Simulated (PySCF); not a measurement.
**quartet CH2I: levels of theory compared**

Wanted: a comparison of 6 runs (U-r2SCAN/STO-3G, UB3LYP/STO-3G, UPBE0/STO-3G, NEVPT2(5,5)/STO-3G, UCCSDT/STO-3G, UCISD/STO-3G) of quartet CH2I. The job is set up through a Python script.

Program for the calculation: PySCF 2.14.0.

6 further runs of the same task are left out: 6 set aside as unsound or not needed.

## Step 1: The molecule

The species is CH2I (4 atoms), meant as a quartet with charge 0. SMILES of the parent species: `[CH2]I`. The shape is that of a PBE0-D4/def2-TZVP optimisation. That shape belongs to the parent species and isn't relaxed for this state.

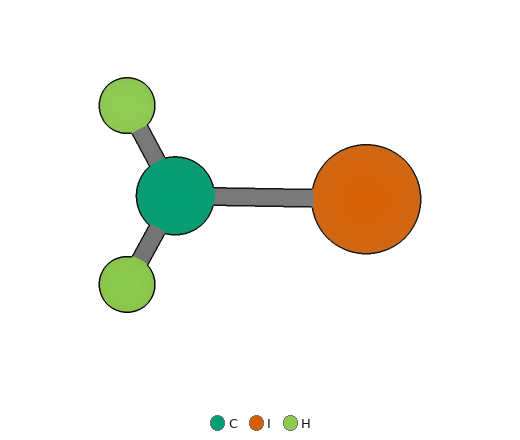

Viewed from a chosen angle; carbon teal, iodine orange, hydrogen green.

## Step 2: A single-point energy at U-r2SCAN/STO-3G (run 1)

The input, calc.py:

```python
from pyscf import gto, dft

mol = gto.M(
    atom='''
C     -0.133982    -0.319364    -0.347710
I      1.162371     2.034290     2.386535
H     -1.453955     0.417441    -1.714737
H      0.530257    -2.246317    -0.362449
''',
    charge=0,
    verbose=3,
    basis='sto-3g',
    max_memory=1860,
    unit='bohr',
    spin=3,
)

mf = dft.UKS(mol, xc='r2scan')
mf.conv_tol = 1e-10
mf.grids.level = 5
mf.kernel()
if not mf.converged:
    mf = mf.newton().run(mf.mo_coeff, mf.mo_occ)

energy = mf.e_tot
print('E = %.10f Eh' % energy)
```

Launch:

```sh
$ OMP_NUM_THREADS=1 python calc.py
```

What it wrote:

```text
WARN: HOMO -0.192520297823999 >= LUMO -0.529760135443451

WARN: HOMO 0.15964570923554 >= LUMO -0.105347798760532

WARN: HOMO 0.123912197403222 >= LUMO -0.143341801460521

WARN: HOMO 0.12340384331901 >= LUMO -0.143944544469889

WARN: HOMO 0.120998746179647 >= LUMO -0.142706900312133

WARN: HOMO 0.121380030676047 >= LUMO -0.14301924792878

WARN: HOMO 0.121374314159373 >= LUMO -0.143016028805869

WARN: HOMO 0.12137675026354 >= LUMO -0.143015758719108

WARN: HOMO 0.121376456016867 >= LUMO -0.143015649683043

converged SCF energy = -6891.49553998346  <S^2> = 3.7543294  2S+1 = 4.0021641
E = -6891.4955399835 Eh
```

It took 9.6 s on 1 thread of Arm Neoverse V2, shared host; peak memory 0.28 GiB.

## Step 3: The energy at UB3LYP/STO-3G (run 2)

The input, start.xyz:

```xyz
4

C     -0.070900    -0.169000    -0.184000
I      0.615100     1.076500     1.262900
H     -0.769400     0.220900    -0.907400
H      0.280600    -1.188700    -0.191800
```

The input, job.py:

```python
from pyscf import gto, dft

mol = gto.M(
    atom='start.xyz',
    max_memory=1860,
    basis='sto-3g',
    spin=3,
    verbose=4,
)

calc0 = dft.UKS(mol, xc='b3lyp')
calc0.conv_tol = 1e-10
calc0.grids.level = 5
calc0.kernel()
if not calc0.converged:
    calc0 = calc0.newton().run(calc0.mo_coeff, calc0.mo_occ)

e_final = calc0.e_tot
print('E = %.10f Eh' % e_final)
```

Launch:

```sh
$ OMP_NUM_THREADS=1 python job.py
```

What it wrote:

```text
PySCF version 2.14.0

[INPUT] num. atoms = 4
[INPUT] num. electrons = 61
[INPUT] charge = 0
[INPUT] spin (= nelec alpha-beta = 2S) = 3
[INPUT] symmetry False subgroup None
[INPUT] Mole.unit = angstrom
[INPUT] Symbol           X                Y                Z      unit          X                Y                Z       unit  Magmom
[INPUT]  1 C     -0.070900000000  -0.169000000000  -0.184000000000 AA   -0.133981582232  -0.319363715051  -0.347709606920 Bohr   0.0
[INPUT]  2 I      0.615100000000   1.076500000000   1.262900000000 AA    1.162370539220   2.034290173094   2.386535122713 Bohr   0.0
[INPUT]  3 H     -0.769400000000   0.220900000000  -0.907400000000 AA   -1.453955280240   0.417440500916  -1.714737485430 Bohr   0.0
[INPUT]  4 H      0.280600000000  -1.188700000000  -0.191800000000 AA    0.530257150553  -2.246317444270  -0.362449470692 Bohr   0.0

nuclear repulsion = 109.7949237175
number of shells = 16
number of NR pGTOs = 102
number of NR cGTOs = 34
basis = sto-3g
ecp = {}

[... 34 lines left out ...]
[... the frontier-level lines of each cycle are left out ...]
[... 5 lines left out ...]
[... 5 lines left out ...]
[... 5 lines left out ...]
[... 5 lines left out ...]
[... 5 lines left out ...]

cycle= 6 E= -6891.32775589319  delta_E= -2.04e-07  |g|= 0.000163  |ddm|= 0.00164


cycle= 7 E= -6891.32775592169  delta_E= -2.85e-08  |g|= 1.11e-05  |ddm|= 0.000385


cycle= 8 E= -6891.32775592194  delta_E= -2.56e-10  |g|= 1.05e-06  |ddm|= 5.18e-05


cycle= 9 E= -6891.32775592193  delta_E= 1.18e-11  |g|= 6.49e-08  |ddm|= 4.52e-06


Extra cycle  E= -6891.32775592193  delta_E= 1.82e-12  |g|= 1.23e-08  |ddm|= 3.04e-07
converged SCF energy = -6891.32775592193  <S^2> = 3.7525293  2S+1 = 4.0012644
E = -6891.3277559219 Eh
```

Run time: 6.3 s. Hardware: 1 thread of Arm Neoverse V2, shared host; peak memory 0.27 GiB.

Runs 3 to 4 aren't shown in full; the table further down has their settings and results.

## Step 4: The energy at UCCSDT/STO-3G (run 5)

The input, run.py:

```python
from pyscf import gto, scf, cc

molecule = gto.Mole()
molecule.atom = '''
C     -0.133982    -0.319364    -0.347710
I      1.162371     2.034290     2.386535
H     -1.453955     0.417441    -1.714737
H      0.530257    -2.246317    -0.362449
'''
molecule.basis = 'sto-3g'
molecule.max_memory = 1860
molecule.unit = 'bohr'
molecule.verbose = 4
molecule.spin = 3
molecule.build()

mf = scf.UHF(molecule)
mf.conv_tol = 1e-10
mf.kernel()
if not mf.converged:
    mf = mf.newton().run(mf.mo_coeff, mf.mo_occ)

mycc = cc.CCSDT(mf, frozen=19)
mycc.kernel()
etot = mycc.e_tot
print('E = %.10f Eh' % etot)
```

Launch:

```sh
$ OMP_NUM_THREADS=1 python run.py
```

What it wrote:

```text
PySCF version 2.14.0

[INPUT] num. atoms = 4
[INPUT] num. electrons = 61
[INPUT] charge = 0
[INPUT] spin (= nelec alpha-beta = 2S) = 3
[INPUT] symmetry False subgroup None
[INPUT] Mole.unit = bohr
[INPUT] Symbol           X                Y                Z      unit          X                Y                Z       unit  Magmom
[INPUT]  1 C     -0.070900221073  -0.169000150788  -0.184000208009 AA   -0.133982000000  -0.319364000000  -0.347710000000 Bohr   0.0
[INPUT]  2 I      0.615100243834   1.076499908402   1.262899935063 AA    1.162371000000   2.034290000000   2.386535000000 Bohr   0.0
[INPUT]  3 H     -0.769399851703   0.220900264104  -0.907399743121 AA   -1.453955000000   0.417441000000  -1.714737000000 Bohr   0.0
[INPUT]  4 H      0.280599920331  -1.188699764902  -0.191799750921 AA    0.530257000000  -2.246317000000  -0.362449000000 Bohr   0.0

nuclear repulsion = 109.794916372177
number of shells = 16
number of NR pGTOs = 102
number of NR cGTOs = 34
basis = sto-3g
ecp = {}

[... 20 lines left out ...]
WARN: HOMO -0.0411766711625378 >= LUMO -0.549112160431109
[... 46 lines left out ...]
converged SCF energy = -6888.95234619635  <S^2> = 3.7608902  2S+1 = 4.0054414
[... 17 lines left out ...]
WARN: A large `blksize_v_aaa` is being used, which may cause large memory consumption
[... 3 lines left out ...]
WARN: A large `blksize_v_aab` is being used, which may cause large memory consumption
[... 6 lines left out ...]
Init t2, MP2 energy = -0.0282825270839461
[... 14 lines left out ...]
UCCSDT converged
[... 3 lines left out ...]
E = -6888.9953817366 Eh
```

Run time: 1.8 s. Hardware: 1 thread of Arm Neoverse V2, shared host; peak memory 0.11 GiB.

## Step 5: The energy at UCISD/STO-3G (run 6)

The input, geometry.xyz:

```xyz
4
CH2I
C     -0.070900    -0.169000    -0.184000
I      0.615100     1.076500     1.262900
H     -0.769400     0.220900    -0.907400
H      0.280600    -1.188700    -0.191800
```

The input, run.py:

```python
from pyscf import gto, scf, ci

system = gto.M(
    atom='geometry.xyz',
    max_memory=1860,
    basis='sto-3g',
    verbose=3,
    spin=3,
    charge=0,
)

myscf = scf.UHF(system)
myscf.conv_tol = 1e-10
myscf.kernel()
if not myscf.converged:
    myscf = myscf.newton().run(myscf.mo_coeff, myscf.mo_occ)

cisd = ci.CISD(myscf, frozen=19)
cisd.kernel()
energy = cisd.e_tot
print(f'total energy: {energy:.8f} hartree')
```

Launch:

```sh
$ OMP_NUM_THREADS=1 python run.py
```

What it wrote:

```text
WARN: HOMO -0.0411766510197645 >= LUMO -0.549112022268485

converged SCF energy = -6888.95234611333  <S^2> = 3.7608902  2S+1 = 4.0054414
E(UCISD) = -6888.99453720135  E_corr = -0.04219108801631508
total energy: -6888.99453720 hartree
```

Run time: 0.7 s. Hardware: 1 thread of Arm Neoverse V2, shared host; peak memory 0.11 GiB.

## Step 6: The series

| run | level | integration grid | active selection | energy (Eh) | dipole moment (D) of the reference | ⟨S²⟩ | wall time |
| --- | --- | --- | --- | --- | --- | --- | --- |
| 1 | U-r2SCAN/STO-3G | 5 | – | -6891.495540 | 1.20 | 3.754 | 9.6 s |
| 2 | UB3LYP/STO-3G | 5 | – | -6891.327756 | 1.36 | 3.753 | 6.3 s |
| 3 | UPBE0/STO-3G | 5 | – | -6891.000909 | 1.28 | 3.753 | 6 s |
| 4 | NEVPT2(5,5)/STO-3G | – | mp2 natural orbitals | -6888.982014 | 1.42 | – | 0.89 s |
| 5 | UCCSDT/STO-3G | – | – | -6888.995382 | 1.41 | 3.761 | 1.8 s |
| 6 | UCISD/STO-3G | – | – | -6888.994537 | 1.41 | 3.761 | 0.7 s |

## Step 7: What came out

```
                                                         quantity           value
                                              run 6: total energy  -6888.99454 Eh
                      run 6: dipole moment (Hartree–Fock density)          1.41 D
run 6: HOMO energy (Hartree–Fock orbitals) (highest over α and β)        -1.32 eV
 run 6: LUMO energy (Hartree–Fock orbitals) (lowest over α and β)         1.48 eV
              run 6: correlation energy (19 core orbitals frozen)       -42.2 mEh
                         run 6: ⟨S²⟩ of the reference determinant           3.761
```

What this shows: Over runs 1, 2, 3 the dipole moment (its size) runs from 1.20 D (U-r2SCAN/STO-3G) to 1.36 D (UB3LYP/STO-3G). Totals of different functionals can't be ranked against each other. In runs 1, 2, 3, 4, 5, 6 the basis is minimal, so the values are rough. In runs 1, 2, 3, 4, 5, 6 relativity is left out where basis or elements ask for it. All runs together took 25 s, the longest 9.6 s.
